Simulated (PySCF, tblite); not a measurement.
# C11H7N3: excited states

Aim: compute the excited states of C11H7N3 (`c1ccc2nc3cnccc3nc2c1`).

Programs: tblite 0.8.0 and PySCF 2.14.0, with routines of our own; each step states its level. All values are computed. Atoms count from 0.

## Step 1: The starting structure

21 atoms, charge 0, multiplicity 1; geometry from: force field or distance geometry start.

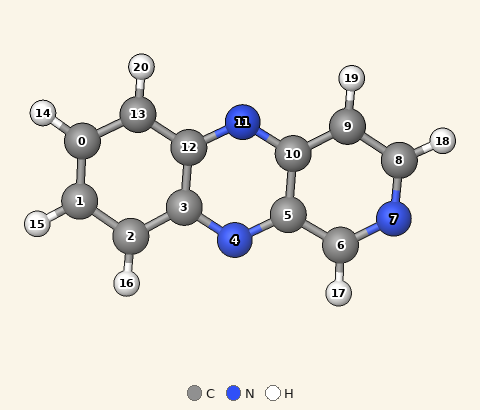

The starting geometry (carbon grey, nitrogen blue, hydrogen white).

## Step 2: Geometry optimisation with GFN2-xTB

The job: settings as JSON, then the geometry in Å.

```
{"job": {"kind": "relax", "xc": "GFN2-xTB", "basis": "xTB"}, "charge": 0, "multiplicity": 1}
C     -3.199500     1.236200    -0.016900
C     -3.427000    -0.094000     0.236100
C     -2.375900    -1.020000     0.349600
C     -1.102100    -0.533300     0.163600
N     -0.059000    -1.401300     0.268500
C      1.207800    -0.994400     0.098200
C      2.293200    -1.823800     0.178900
N      3.560400    -1.386900     0.021700
C      3.843200    -0.106700    -0.238900
C      2.774500     0.798200    -0.331700
C      1.484000     0.348300    -0.168000
N      0.439600     1.195200    -0.251700
C     -0.834400     0.789500    -0.082000
C     -1.884600     1.666900    -0.186500
H     -4.006700     1.976500    -0.095600
H     -4.435700    -0.469900     0.394900
H     -2.599500    -2.055100     0.556800
H      2.120800    -2.886400     0.389100
H      4.866800     0.202700    -0.359100
H      3.000300     1.855800    -0.539700
H     -1.675100     2.719300    -0.387500
```

Run with:

```
$ OMP_NUM_THREADS=1 python excited_run.py task.json out
```

This one command runs all jobs of the session in turn.

Log:

```text
step      E/eV     max force
  0    -975.40577    3.998
  1    -975.91699    1.896
  2    -976.02410    0.765
  3    -976.08093    0.509
  4    -976.10332    0.356
  5    -976.11293    0.277
  6    -976.11973    0.218
  7    -976.12355    0.166
  8    -976.12534    0.097
  9    -976.12624    0.085
 10    -976.12700    0.069
 11    -976.12762    0.060
 12    -976.12801    0.048
 13    -976.12826    0.041
 14    -976.12849    0.033
 15    -976.12868    0.029
 16    -976.12884    0.030
 17    -976.12897    0.026
 18    -976.12907    0.025
 19    -976.12915    0.024
 20    -976.12921    0.022
 21    -976.12926    0.021
 22    -976.12932    0.020
 23    -976.12938    0.017
 24    -976.12942    0.014
 25    -976.12945    0.015
 26    -976.12947    0.009
```

The steps of the relaxation:

```
step  energy from step 0 (eV)  largest force (eV/Å)
   0                   0.0000                3.9977
   1                  -0.5112                1.8960
   2                  -0.6183                0.7650
   3                  -0.6752                0.5090
   4                  -0.6976                0.3556
   5                  -0.7072                0.2773
   6                  -0.7140                0.2178
   7                  -0.7178                0.1660
   8                  -0.7196                0.0974
   9                  -0.7205                0.0851
  10                  -0.7212                0.0685
  11                  -0.7219                0.0603
  12                  -0.7222                0.0476
  13                  -0.7225                0.0406
  14                  -0.7227                0.0335
  15                  -0.7229                0.0292
  16                  -0.7231                0.0304
  17                  -0.7232                0.0265
  18                  -0.7233                0.0249
  19                  -0.7234                0.0237
  20                  -0.7234                0.0224
  21                  -0.7235                0.0206
  22                  -0.7236                0.0204
  23                  -0.7236                0.0168
  24                  -0.7237                0.0141
  25                  -0.7237                0.0148
  26                  -0.7237                0.0095
```

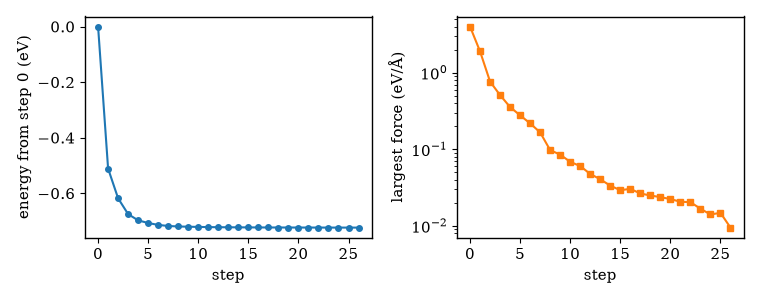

Energy and largest force along the relaxation.

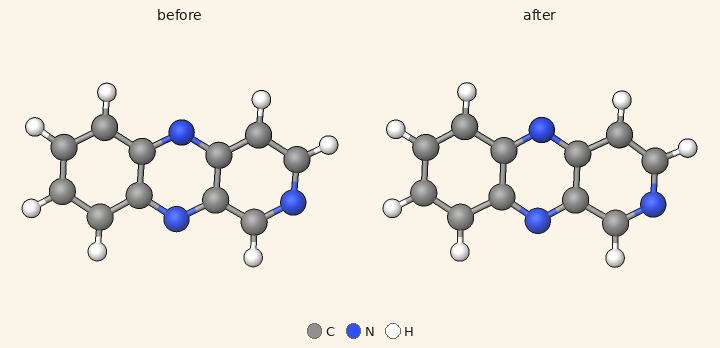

Before and after, at one scale.

Distances of close pairs at the start and the end, largest changes first:

```
   bond  before (Å)  after (Å)  change (Å)
 C3–C12       1.372      1.440      +0.068
  C5–C6       1.368      1.423      +0.054
  C6–N7       1.350      1.296      -0.053
C12–C13       1.372      1.418      +0.046
  C1–C2       1.405      1.361      -0.045
  C2–C3       1.376      1.418      +0.042
  C0–C1       1.373      1.415      +0.042
 C9–C10       1.376      1.416      +0.040
```

The end geometry stands in the next job.

## Step 3: Vibrational analysis with GFN2-xTB

The job: settings as JSON, then the geometry in Å.

```
{"job": {"kind": "ir", "xc": "GFN2-xTB", "basis": "xTB"}, "charge": 0, "multiplicity": 1}
C     -3.166374     1.243505    -0.017398
C     -3.408952    -0.123851     0.252164
C     -2.382021    -1.011445     0.346860
C     -1.045455    -0.570239     0.174760
N     -0.046954    -1.443215     0.268723
C      1.186503    -0.975150     0.099542
C      2.313452    -1.839293     0.183506
N      3.534131    -1.431399     0.027741
C      3.762401    -0.124915    -0.227486
C      2.782228     0.817003    -0.336204
C      1.435528     0.410432    -0.172272
N      0.435985     1.286195    -0.267300
C     -0.798131     0.821792    -0.099115
C     -1.899832     1.710169    -0.189524
H     -4.006643     1.918649    -0.085483
H     -4.427897    -0.456828     0.382694
H     -2.542453    -2.058417     0.551426
H      2.158493    -2.890443     0.387055
H      4.806712     0.131608    -0.343202
H      2.993540     1.854061    -0.540994
H     -1.693181     2.748725    -0.395963
```

Log:

```text
mode    cm-1     km/mol
  1      83.1      0.41
  2      89.2      0.37
  3     210.1      1.57
  4     231.5      1.16
  5     239.6      0.29
  6     315.6     18.69
  7     406.1      0.04
  8     419.1      0.29
  9     422.6     14.63
 10     430.8      0.96
 11     463.3      1.08
 12     493.0      0.97
 13     574.3      2.47
 14     575.0      5.76
 15     599.5      4.92
 16     659.1      7.94
 17     718.9      4.34
 18     752.3     63.62
 19     773.4      0.16
 20     774.6      0.42
 21     808.8      2.23
 22     866.1     31.01
 23     874.0      7.19
 24     878.7      0.04
 25     892.2      0.11
 26     900.0     26.70
 27     911.2      0.18
 28     918.8      0.30
 29     931.6      0.08
 30    1047.4      0.02
 31    1059.2      3.30
 32    1141.9      4.55
 33    1162.1      3.66
 34    1168.6      2.33
 35    1189.6      2.11
 36    1220.6      5.34
 37    1237.9      8.08
 38    1283.7      2.18
 39    1297.4      8.71
 40    1332.7     10.87
 41    1337.5     27.46
 42    1390.8     12.71
 43    1411.6     11.03
 44    1456.3     13.71
 45    1470.7      3.11
 46    1501.2      6.64
 47    1505.7     12.47
 48    1535.9      0.29
 49    1590.8     84.45
 50    1616.5     12.34
 51    3063.5     13.96
 52    3068.5     23.85
 53    3082.0      5.12
 54    3089.9     28.13
 55    3103.0     26.98
 56    3105.2     31.92
 57    3105.6     12.56
```

The strongest bands and the atoms that carry them (share of the mass-weighted mode):

```
cm⁻¹  km/mol                                   atoms
 752    63.6  H15 18 %, H14 17 %, H16 16 %, H20 14 %
 866    31.0              N4 13 %, C6 10 %, N11 10 %
 900    26.7      N7 25 %, C8 15 %, C9 13 %, C6 10 %
1338    27.5    C5 17 %, C12 17 %, C3 16 %, C10 14 %
1591    84.5      C6 26 %, C9 19 %, N7 17 %, C8 15 %
3090    28.1            H15 45 %, H14 28 %, H16 11 %
3103    27.0                      H20 59 %, H16 26 %
3105    31.9  H16 46 %, H19 16 %, H20 14 %, H15 10 %
```

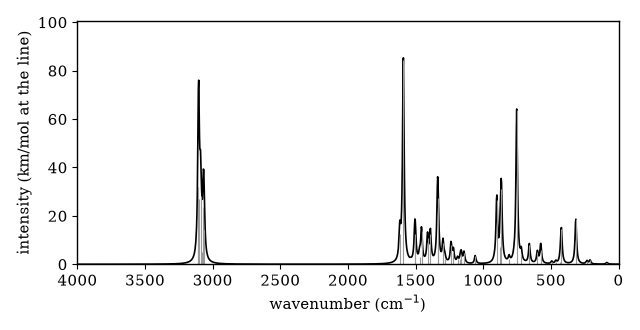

The infrared spectrum from these modes, unscaled. Lines are broadened to a width of 14 cm⁻¹ (Lorentzian).

## Step 4: Excited states: TDA CAM-B3LYP/def2-SVP

The job, as its differences from that of step 3:

```diff
@@ -1,2 +1,2 @@
-{"job": {"kind": "ir", "xc": "GFN2-xTB", "basis": "xTB"}, "charge": 0, "multiplicity": 1}
+{"job": {"kind": "states", "xc": "CAM-B3LYP", "basis": "def2-SVP", "tda": true, "soc": true, "nstates": 8, "ntriplets": 5, "nquad": 4}, "charge": 0, "multiplicity": 1}
 C     -3.166374     1.243505    -0.017398
```

Level: TDA CAM-B3LYP/def2-SVP excited states, vertical, gas phase, spin-orbit mean-field couplings.

Log:

```text
coarse grid: 19472 points
cycle   1  E = -586.7158992169  dE =  3.488e+00  |g| = 5.024e-01  |ddm| = 6.430e+00
cycle   2  E = -586.7219980460  dE = -6.099e-03  |g| = 5.473e-01  |ddm| = 1.487e+00
cycle   3  E = -586.7841661294  dE = -6.217e-02  |g| = 7.894e-02  |ddm| = 6.626e-01
cycle   4  E = -586.7853061885  dE = -1.140e-03  |g| = 5.032e-02  |ddm| = 1.489e-01
cycle   5  E = -586.7858956937  dE = -5.895e-04  |g| = 1.309e-02  |ddm| = 6.782e-02
cycle   6  E = -586.7859349483  dE = -3.925e-05  |g| = 5.213e-03  |ddm| = 2.230e-02
cycle   7  E = -586.7859422312  dE = -7.283e-06  |g| = 1.334e-03  |ddm| = 7.422e-03
final grid: 193872 points
cycle   8  E = -586.8956947430  dE = -5.155e-05  |g| = 3.416e-03  |ddm| = 4.732e-02
cycle   9  E = -586.8956955470  dE = -8.041e-07  |g| = 3.206e-03  |ddm| = 9.186e-03
cycle  10  E = -586.8956978138  dE = -2.267e-06  |g| = 9.188e-04  |ddm| = 4.280e-03
cycle  11  E = -586.8956980131  dE = -1.994e-07  |g| = 2.264e-04  |ddm| = 1.356e-03
cycle  12  E = -586.8956980282  dE = -1.506e-08  |g| = 1.214e-04  |ddm| = 4.209e-04
cycle  13  E = -586.8956980319  dE = -3.732e-09  |g| = 2.158e-05  |ddm| = 1.638e-04
cycle  14  E = -586.8956980323  dE = -3.831e-10  |g| = 1.476e-05  |ddm| = 6.049e-05
converged SCF energy = -586.8956980323

Singlet excitations
state   eV       nm        f     d(h-e)  d(exc)  Lambda  PR(NTO)  |dmu|/D   mu/D   main configurations
  1   3.2598   380.3   0.00161   0.272   3.157   0.544   1.037    0.732    2.092   H-1->L 0.88
  2   3.9008   317.8   0.10830   0.413   3.932   0.842   1.156    1.119    3.930   H->L 0.91
  3   4.0039   309.7   0.00275   2.004   3.646   0.493   1.072    5.414    2.642   H-3->L 0.81
  4   4.3013   288.2   0.10281   0.324   3.598   0.694   1.755    0.815    3.625   H-2->L 0.67, H->L+1 0.28
  5   4.9202   252.0   0.00618   0.654   3.889   0.720   1.076                     H-4->L 0.90
  6   5.0494   245.5   0.00009   0.063   2.934   0.488   1.070                     H-5->L 0.93
  7   5.1182   242.2   0.00033   0.245   3.266   0.398   1.054                     H-1->L+1 0.90
  8   5.7117   217.1   0.00194   1.603   3.410   0.415   1.091                     H-3->L+1 0.82

Triplet excitations (Tamm-Dancoff)
state   eV     d(h-e)  d(exc)  Lambda  PR(NTO)   main configurations
  1   2.3238   0.168   3.446   0.845   1.182   H->L 0.90
  2   2.7119   0.170   2.965   0.539   1.066   H-1->L 0.80, H-3->L 0.12
  3   3.3313   0.117   3.334   0.726   1.244   H-2->L 0.83
  4   3.5366   1.801   3.384   0.486   1.106   H-3->L 0.67, H-1->L 0.09
  5   3.6034   0.202   3.099   0.734   1.603   H-4->L 0.65, H->L+2 0.17, H-2->L 0.11
S1 - T1 = 0.9361 eV

Spin-orbit couplings |<S|Hso|T>| (cm-1)
             T1       T2       T3       T4       T5
S0        0.009    3.443    0.022   16.315    0.060
S1       10.909    0.346    2.013    5.201    3.701
S2        0.016    9.197    0.004    3.000    0.026
S3        4.172    5.443    1.491    0.229    5.721
S4        0.042    3.293    0.003    3.271    0.010
S5        0.015    2.278    0.004    3.467    0.009
S6        0.670    1.035    1.312    0.387    2.692
S7        0.230    0.873    0.250    0.978    0.553
S8        0.527    0.544    0.204    0.393    0.701
T1 sublevels (cm-1): 0.000 0.000 0.025   radiative rates (1/s): 0.000506 0.00207 0.68
```

It took 2 min on 1 thread of AMD EPYC 7R43, shared host; peak memory 1.1 GiB.

Key values:

```
  quantity    value
S1 less T1  0.94 eV
```

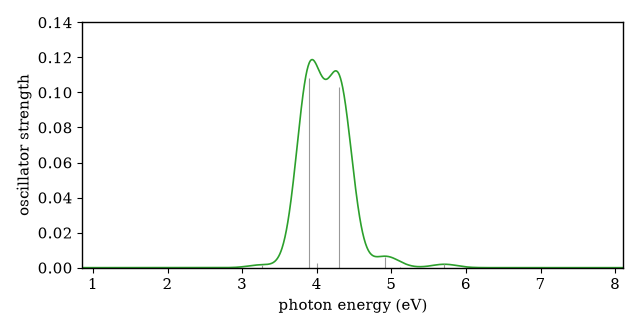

Absorption lines of the singlets. Lines are broadened to a width of 0.40 eV (Gaussian).

## Step 5: Excited states: TDA HF/def2-SVP in dichloromethane

The job, as its differences from that of step 4:

```diff
@@ -1,2 +1,2 @@
-{"job": {"kind": "states", "xc": "CAM-B3LYP", "basis": "def2-SVP", "tda": true, "soc": true, "nstates": 8, "ntriplets": 5, "nquad": 4}, "charge": 0, "multiplicity": 1}
+{"job": {"kind": "states", "xc": "HF", "basis": "def2-SVP", "tda": true, "soc": true, "nstates": 8, "ntriplets": 5, "nquad": 4, "solvent": "dichloromethane", "scf": {"aux": "def2-universal-jkfit"}}, "charge": 0, "multiplicity": 1}
 C     -3.166374     1.243505    -0.017398
```

With the program's defaults for keys left out, this is: TDA HF/def2-SVP excited states, vertical, IEF-PCM dichloromethane (non-equilibrium response), spin-orbit mean-field couplings.

Log:

```text
final grid: 193872 points
cycle   1  E = -583.3395480472  dE =  4.934e+00  |g| = 7.590e-01  |ddm| = 5.733e+00
cycle   2  E = -583.5133814539  dE = -1.738e-01  |g| = 3.043e-01  |ddm| = 1.307e+00
cycle   3  E = -583.5357486945  dE = -2.237e-02  |g| = 1.139e-01  |ddm| = 5.876e-01
cycle   4  E = -583.5399287814  dE = -4.180e-03  |g| = 2.752e-02  |ddm| = 2.114e-01
cycle   5  E = -583.5402054192  dE = -2.766e-04  |g| = 8.209e-03  |ddm| = 4.951e-02
cycle   6  E = -583.5402616944  dE = -5.628e-05  |g| = 3.777e-03  |ddm| = 2.308e-02
cycle   7  E = -583.5402730968  dE = -1.140e-05  |g| = 1.379e-03  |ddm| = 1.002e-02
cycle   8  E = -583.5402747096  dE = -1.613e-06  |g| = 4.602e-04  |ddm| = 3.915e-03
cycle   9  E = -583.5402748848  dE = -1.752e-07  |g| = 1.846e-04  |ddm| = 1.227e-03
cycle  10  E = -583.5402749233  dE = -3.849e-08  |g| = 9.095e-05  |ddm| = 5.760e-04
cycle  11  E = -583.5402749348  dE = -1.153e-08  |g| = 4.413e-05  |ddm| = 3.311e-04
cycle  12  E = -583.5402749380  dE = -3.210e-09  |g| = 2.434e-05  |ddm| = 1.752e-04
cycle  13  E = -583.5402749388  dE = -8.099e-10  |g| = 1.126e-05  |ddm| = 8.989e-05
converged SCF energy = -583.5402749388

Singlet excitations
state   eV       nm        f     d(h-e)  d(exc)  Lambda  PR(NTO)  |dmu|/D   mu/D   main configurations
  1   4.2358   292.7   0.22682   0.310   3.623   0.829   1.272    1.241    5.095   H->L 0.88
  2   4.5691   271.4   0.00371   0.118   2.752   0.539   1.122    0.512    3.368   H-3->L 0.76
  3   4.7005   263.8   0.34521   0.225   3.407   0.720   1.505    0.929    4.806   H-1->L 0.78, H->L+1 0.16
  4   5.6669   218.8   0.04654   0.366   3.355   0.720   1.428    1.410    2.961   H-2->L 0.79, H->L+2 0.09
  5   5.7056   217.3   0.00699   1.340   2.946   0.457   1.127                     H-4->L 0.55, H-4->L+2 0.12
  6   6.3748   194.5   2.77011   0.160   3.528   0.678   1.719                     H->L+1 0.72, H-1->L 0.14
  7   6.3952   193.9   0.00074   0.135   2.497   0.486   1.279                     H-7->L 0.70, H-7->L+3 0.12
  8   6.9295   178.9   0.27496   0.496   3.415   0.820   1.785                     H-1->L+1 0.61

Triplet excitations (Tamm-Dancoff)
state   eV     d(h-e)  d(exc)  Lambda  PR(NTO)   main configurations
  1   1.9965   0.141   3.076   0.820   1.641   H->L 0.71
  2   3.1598   0.087   2.833   0.740   2.048   H-1->L 0.33, H-2->L 0.26, H->L+2 0.23
  3   3.4958   0.218   3.152   0.737   1.476   H-1->L 0.51, H-2->L 0.24
  4   3.7100   0.135   2.611   0.533   1.169   H-3->L 0.68, H-3->L+3 0.10
  5   4.4401   0.081   2.449   0.785   3.215   H-6->L 0.34, H->L+3 0.27, H-2->L+2 0.12
S1 - T1 = 2.2392 eV

Spin-orbit couplings |<S|Hso|T>| (cm-1)
             T1       T2       T3       T4       T5
S0        0.016    0.058    0.039    4.539    0.008
S1        0.010    0.008    0.011    9.382    0.020
S2       10.017    1.019    2.808    0.121    9.279
S3        0.036    0.008    0.006    3.049    0.016
S4        0.035    0.021    0.040    2.004    0.030
S5        4.012    2.975    5.309    4.266    4.039
S6        0.102    0.028    0.049    1.298    0.017
S7        1.035    1.096    2.898    0.799    0.584
S8        0.020    0.079    0.054    0.628    0.003
T1 sublevels (cm-1): 0.000 0.001 0.003   radiative rates (1/s): 0.00537 0.00048 0.061
```

Wall time 45 s (1 thread of AMD EPYC 7R43, shared host); peak memory 0.97 GiB.

From this job:

```
  quantity    value
S1 less T1  2.24 eV
```

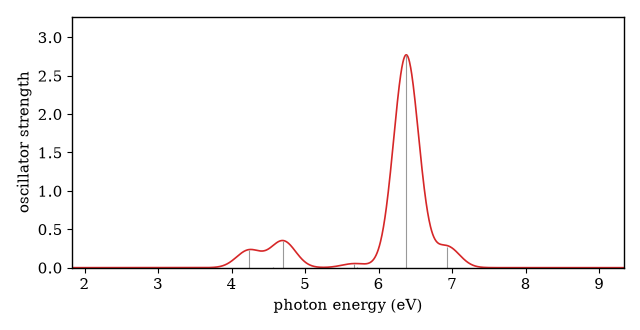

Absorption lines of the singlets. Lines are broadened to a width of 0.40 eV (Gaussian).

## Step 6: Excited states: TDA CAM-B3LYP/6-31G

The job, as its differences from that of step 5:

```diff
@@ -1,2 +1,2 @@
-{"job": {"kind": "states", "xc": "HF", "basis": "def2-SVP", "tda": true, "soc": true, "nstates": 8, "ntriplets": 5, "nquad": 4, "solvent": "dichloromethane", "scf": {"aux": "def2-universal-jkfit"}}, "charge": 0, "multiplicity": 1}
+{"job": {"kind": "states", "xc": "CAM-B3LYP", "basis": "6-31G", "tda": true, "soc": true, "nstates": 8, "ntriplets": 5, "nquad": 4, "scf": {"guess": "sap"}}, "charge": 0, "multiplicity": 1}
 C     -3.166374     1.243505    -0.017398
```

Method: TDA CAM-B3LYP/6-31G excited states, vertical, gas phase, spin-orbit mean-field couplings.

Log:

```text
final grid: 193872 points
cycle   1  E = -543.4542023025  dE =  3.936e+01  |g| = 1.024e+01  |ddm| = 7.650e+01
cycle   2  E = -430.4004276064  dE =  1.131e+02  |g| = 1.154e+01  |ddm| = 8.958e+01
cycle   3  E = -394.2197447481  dE =  3.618e+01  |g| = 1.462e+01  |ddm| = 7.760e+01
cycle   4  E = -578.2894905937  dE = -1.841e+02  |g| = 5.189e+00  |ddm| = 6.094e+01
cycle   5  E = -556.3387984635  dE =  2.195e+01  |g| = 6.827e+00  |ddm| = 2.229e+01
cycle   6  E = -584.6154645275  dE = -2.828e+01  |g| = 2.619e+00  |ddm| = 2.001e+01
cycle   7  E = -583.4114017897  dE =  1.204e+00  |g| = 2.961e+00  |ddm| = 4.492e+00
cycle   8  E = -586.9380355227  dE = -3.527e+00  |g| = 7.548e-01  |ddm| = 3.703e+00
cycle   9  E = -587.0509466628  dE = -1.129e-01  |g| = 5.747e-01  |ddm| = 1.936e+00
cycle  10  E = -587.1241351871  dE = -7.319e-02  |g| = 2.061e-01  |ddm| = 7.678e-01
cycle  11  E = -587.1369109139  dE = -1.278e-02  |g| = 9.156e-02  |ddm| = 3.152e-01
cycle  12  E = -587.1395126538  dE = -2.602e-03  |g| = 4.464e-02  |ddm| = 1.823e-01
cycle  13  E = -587.1399960128  dE = -4.834e-04  |g| = 1.475e-02  |ddm| = 7.299e-02
cycle  14  E = -587.1400479800  dE = -5.197e-05  |g| = 6.478e-03  |ddm| = 2.255e-02
cycle  15  E = -587.1400610144  dE = -1.303e-05  |g| = 2.406e-03  |ddm| = 1.242e-02
cycle  16  E = -587.1400636851  dE = -2.671e-06  |g| = 1.085e-03  |ddm| = 6.663e-03
cycle  17  E = -587.1400644177  dE = -7.326e-07  |g| = 3.349e-04  |ddm| = 3.109e-03
cycle  18  E = -587.1400645010  dE = -8.326e-08  |g| = 2.007e-04  |ddm| = 8.928e-04
cycle  19  E = -587.1400645206  dE = -1.959e-08  |g| = 9.892e-05  |ddm| = 4.008e-04
cycle  20  E = -587.1400645294  dE = -8.876e-09  |g| = 3.676e-05  |ddm| = 3.717e-04
cycle  21  E = -587.1400645301  dE = -6.355e-10  |g| = 1.472e-05  |ddm| = 9.061e-05
converged SCF energy = -587.1400645301

Singlet excitations
state   eV       nm        f     d(h-e)  d(exc)  Lambda  PR(NTO)  |dmu|/D   mu/D   main configurations
  1   3.1876   389.0   0.00320   0.290   3.173   0.541   1.038    0.783    2.479   H-1->L 0.87, H-2->L 0.09
  2   3.9229   316.1   0.00494   2.005   3.648   0.501   1.076    5.480    2.290   H-2->L 0.81
  3   4.0075   309.4   0.10912   0.615   3.937   0.849   1.145    1.752    4.990   H->L 0.91
  4   4.4096   281.2   0.07455   0.334   3.585   0.674   1.807    0.834    4.085   H-3->L 0.65, H->L+1 0.30
  5   5.0302   246.5   0.00070   0.318   3.284   0.388   1.059                     H-1->L+1 0.90
  6   5.0434   245.8   0.00980   0.796   3.892   0.721   1.083                     H-4->L 0.88
  7   5.0561   245.2   0.00006   0.017   2.933   0.502   1.070                     H-5->L 0.94
  8   5.6264   220.4   0.00322   1.605   3.426   0.406   1.090                     H-2->L+1 0.83

Triplet excitations (Tamm-Dancoff)
state   eV     d(h-e)  d(exc)  Lambda  PR(NTO)   main configurations
  1   2.3582   0.173   3.429   0.854   1.186   H->L 0.90
  2   2.5809   0.165   2.959   0.535   1.068   H-1->L 0.77, H-2->L 0.14
  3   3.4107   1.796   3.358   0.490   1.108   H-2->L 0.64, H-1->L 0.10
  4   3.4838   0.044   3.198   0.724   1.430   H-3->L 0.68, H-4->L 0.14, H->L+2 0.13
  5   3.7214   0.206   3.200   0.730   1.465   H-4->L 0.55, H-3->L 0.26, H->L+2 0.12
S1 - T1 = 0.8294 eV

Spin-orbit couplings |<S|Hso|T>| (cm-1)
             T1       T2       T3       T4       T5
S0        0.011    3.533   16.630    0.058    0.053
S1       10.766    0.433    4.863    1.186    3.968
S2        4.124    5.160    0.256    0.702    5.551
S3        0.019    9.102    2.885    0.020    0.027
S4        0.066    2.971    2.918    0.011    0.008
S5        0.204    0.623    1.029    0.405    1.172
S6        0.017    2.603    3.318    0.007    0.010
S7        0.586    1.042    0.307    1.299    2.513
S8        0.540    0.477    0.444    0.386    0.709
T1 sublevels (cm-1): 0.000 0.001 0.052   radiative rates (1/s): 0.00121 0.0077 1.78
```

Wall time 92 s (1 thread of AMD EPYC 7R43, shared host); peak memory 0.98 GiB.

In short:

```
  quantity    value
S1 less T1  0.83 eV
```

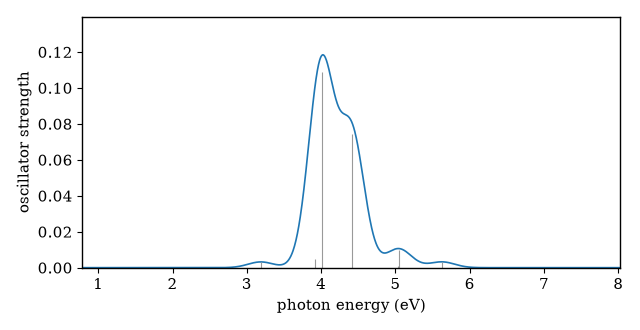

Absorption lines of the singlets. Lines are broadened to a width of 0.40 eV (Gaussian).

[end of part 1 of 2]
